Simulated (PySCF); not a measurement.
# Spin–spin coupling calculation of C₄H₈F (charge +1)

- system: C₄H₈F, charge +1, SMILES C[C+](C)CF
- method: BP86/6-31G indirect spin-spin coupling, non-relativistic, gas phase (PySCF 2.14.0)

Some settings of this run were made unusual or wrong on purpose. The geometry comes from this level: GFN2-xTB. Figures and captions count atoms from 1; the log counts them from 0 in places.

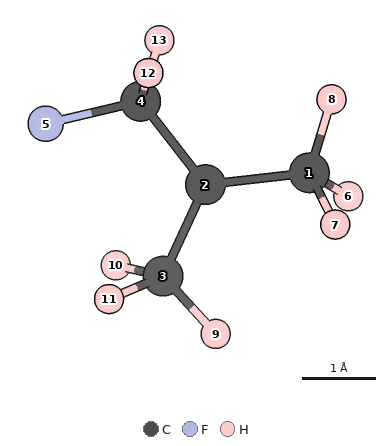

*The input geometry (ball-and-stick view, seen at a tilt; atoms are numbered from 1 in the order of the input).*

Bond lengths as drawn: C–C 1.44 to 1.47 Å, C–F 1.35 Å and C–H 1.09 to 1.10 Å.

## The input
```
{"job": {"kind": "j", "xc": "BP86", "basis": "6-31G", "grid": 0, "scf": {"max_cycle": 70}}, "charge": 1, "multiplicity": 1}
C     -1.102801    -0.995068     0.113899
C     -0.021111    -0.041852     0.003563
C      1.335246    -0.450979    -0.247145
C     -0.306529     1.388036     0.146114
F      0.799521     2.155469     0.006185
H     -0.860102    -1.753824     0.866366
H     -1.168141    -1.582860    -0.809811
H     -2.070008    -0.549631     0.331303
H      1.475638    -1.526136    -0.310985
H      2.004148    -0.010311     0.505570
H      1.704828     0.042065    -1.158518
H     -1.048838     1.721725    -0.599986
H     -0.746239     1.603853     1.135717
```

The first line tells a small driver script what to run in PySCF; the rest is the geometry in Å.

Run on 1 CPU thread, shared host.

Command:
```bash
OMP_NUM_THREADS=1 python <driver script> task.json out
```

## Output
```
final grid: 10392 points
cycle   1  E = -256.6568261070  dE =  7.037e-01  |g| = 6.132e-01  |ddm| = 3.082e+00
cycle   2  E = -255.0208652763  dE =  1.636e+00  |g| = 2.621e+00  |ddm| = 2.800e+00
cycle   3  E = -256.6921537769  dE = -1.671e+00  |g| = 4.074e-01  |ddm| = 2.480e+00
cycle   4  E = -256.7386506272  dE = -4.650e-02  |g| = 8.114e-02  |ddm| = 5.624e-01
cycle   5  E = -256.7400545871  dE = -1.404e-03  |g| = 2.297e-02  |ddm| = 8.014e-02
cycle   6  E = -256.7401937713  dE = -1.392e-04  |g| = 9.608e-03  |ddm| = 3.383e-02
cycle   7  E = -256.7402179067  dE = -2.414e-05  |g| = 2.011e-03  |ddm| = 1.474e-02
cycle   8  E = -256.7402197108  dE = -1.804e-06  |g| = 5.969e-04  |ddm| = 2.027e-03
cycle   9  E = -256.7402197894  dE = -7.857e-08  |g| = 1.298e-04  |ddm| = 7.465e-04
cycle  10  E = -256.7402197957  dE = -6.307e-09  |g| = 5.306e-05  |ddm| = 3.144e-04
cycle  11  E = -256.7402197965  dE = -8.066e-10  |g| = 1.748e-05  |ddm| = 7.027e-05
converged SCF energy = -256.7402197965

Indirect spin-spin couplings (Hz)
  i      j    bonds     total        FC       PSO       DSO        SD
  0 C    1 C    1     39.622    44.139    -4.724     0.206         -
  0 C    2 C    2      0.431     0.937    -0.470    -0.036         -
  0 C    3 C    2      4.762     4.994    -0.235     0.003         -
  0 C    4 F    3     -6.420    -2.126    -4.267    -0.327     0.301
  0 C    5 H    1    140.826   139.077     1.010     0.739         -
  0 C    6 H    1    139.414   137.628     1.041     0.745         -
  0 C    7 H    1    149.355   147.786     0.858     0.711         -
  0 C    8 H    3      5.254     5.388    -0.159     0.025         -
  0 C    9 H    3      1.074     1.359     0.093    -0.378         -
  0 C   10 H    3      0.689     0.958     0.091    -0.359         -
  0 C   11 H    3     -1.742    -1.688    -0.025    -0.028         -
  0 C   12 H    3     -1.741    -1.686    -0.022    -0.033         -
  1 C    2 C    1     40.996    45.963    -5.183     0.216         -
  1 C    3 C    1     39.301    43.697    -4.666     0.270         -
  1 C    4 F    2     -7.335    21.747   -28.503    -0.003    -0.576
  1 C    5 H    2      1.727     2.273    -0.429    -0.116         -
  1 C    6 H    2      2.333     2.773    -0.337    -0.103         -
  1 C    7 H    2     -4.670    -3.204    -1.263    -0.203         -
  1 C    8 H    2     -3.337    -1.868    -1.261    -0.208         -
  1 C    9 H    2      3.255     3.855    -0.519    -0.081         -
  1 C   10 H    2      3.919     4.423    -0.431    -0.072         -
  1 C   11 H    2     10.901    11.285    -0.326    -0.058         -
  1 C   12 H    2     10.964    11.328    -0.312    -0.052         -
  2 C    3 C    2     -0.427    -0.027    -0.391    -0.009         -
  2 C    4 F    3      0.810     3.702    -2.809     0.075    -0.158
  2 C    5 H    3      0.717     0.866    -0.100    -0.049         -
  2 C    6 H    3      0.133     0.281    -0.085    -0.063         -
  2 C    7 H    3      7.743     8.142     0.092    -0.490         -
  2 C    8 H    1    154.277   152.734     0.805     0.738         -
  2 C    9 H    1    138.148   136.330     0.992     0.825         -
  2 C   10 H    1    136.803   134.949     1.029     0.825         -
  2 C   11 H    3     -1.202    -0.951     0.121    -0.372         -
  2 C   12 H    3     -1.299    -1.055     0.121    -0.366         -
  3 C    4 F    1   -295.258  -319.098     9.378     0.983    13.478
  3 C    5 H    3      1.835     2.022     0.103    -0.290         -
  3 C    6 H    3      1.033     1.206     0.095    -0.268         -
  3 C    7 H    3      6.194     6.058    -0.057     0.192         -
  3 C    8 H    3      5.370     5.685     0.137    -0.451         -
  3 C    9 H    3     -0.651    -0.516    -0.122    -0.013         -
  3 C   10 H    3     -1.061    -0.926    -0.109    -0.026         -
  3 C   11 H    1    162.582   161.355     0.098     1.129         -
  3 C   12 H    1    162.271   161.042     0.097     1.131         -
  4 F    5 H    4      3.272     4.437     0.160    -1.218    -0.107
  4 F    6 H    4      3.523     4.634     0.171    -1.191    -0.090
  4 F    7 H    4     -2.139     0.429    -1.408    -1.110    -0.049
  4 F    8 H    4      7.616     9.379    -0.100    -1.465    -0.198
  4 F    9 H    4      2.544     3.643    -1.855     0.859    -0.103
  4 F   10 H    4      2.398     3.507    -1.731     0.751    -0.130
  4 F   11 H    2     40.988    36.637     8.684    -0.937    -3.395
  4 F   12 H    2     40.756    36.424     8.670    -0.934    -3.403
  5 H    6 H    2    -30.235   -29.271     1.006    -1.970         -
  5 H    7 H    2    -15.527   -13.973     1.092    -2.646         -
  5 H    8 H    4     -0.183    -0.556    -0.464     0.837         -
  5 H    9 H    4      7.283     7.749     0.188    -0.654         -
  5 H   10 H    4     12.455    13.466     0.651    -1.662         -
  5 H   11 H    4     10.722    11.688     0.683    -1.649         -
  5 H   12 H    4     14.191    14.544     0.187    -0.540         -
  6 H    7 H    2    -17.392   -15.884     1.086    -2.594         -
  6 H    8 H    4     -0.168    -0.428    -0.374     0.633         -
  6 H    9 H    4     12.205    13.254     0.671    -1.720         -
  6 H   10 H    4      9.910    10.298     0.123    -0.512         -
  6 H   11 H    4     15.313    15.599     0.138    -0.424         -
  6 H   12 H    4     12.351    13.301     0.679    -1.629         -
  7 H    8 H    4     -0.806     0.279     0.640    -1.725         -
  7 H   10 H    4     -1.362    -0.310     0.625    -1.677         -
  7 H   11 H    4      0.324    -0.177    -0.382     0.883         -
  8 H    9 H    2    -14.385   -12.891     1.073    -2.567         -
  8 H   10 H    2    -16.032   -14.571     1.073    -2.535         -
  8 H   11 H    4     -1.595    -0.535     0.665    -1.726         -
  8 H   12 H    4     -0.939     0.099     0.649    -1.688         -
  9 H   10 H    2    -29.406   -28.836     0.855    -1.426         -
  9 H   11 H    4     10.762    11.969     0.701    -1.908         -
  9 H   12 H    4     10.822    11.251     0.144    -0.574         -
 10 H   11 H    4     12.190    12.622     0.147    -0.578         -
 10 H   12 H    4     11.480    12.685     0.712    -1.917         -
 11 H   12 H    2    -40.867   -40.130     0.929    -1.667         -
```

## Outcome

| quantity | value |
| --- | --- |
| outcome | converged |
| total energy | −256.740220 hartree |
| HOMO | −13.44 eV |
| LUMO | −9.89 eV |
| wall time | 4.5 s |
| peak memory | 0.63 GiB |

## What went wrong

Some settings of this run were drawn to be unusual or wrong; see grid = 0. It converged; results that depend on the unusual settings are not reference values.

Hardware used: one thread of Arm Neoverse V1. The machine was shared with other jobs.
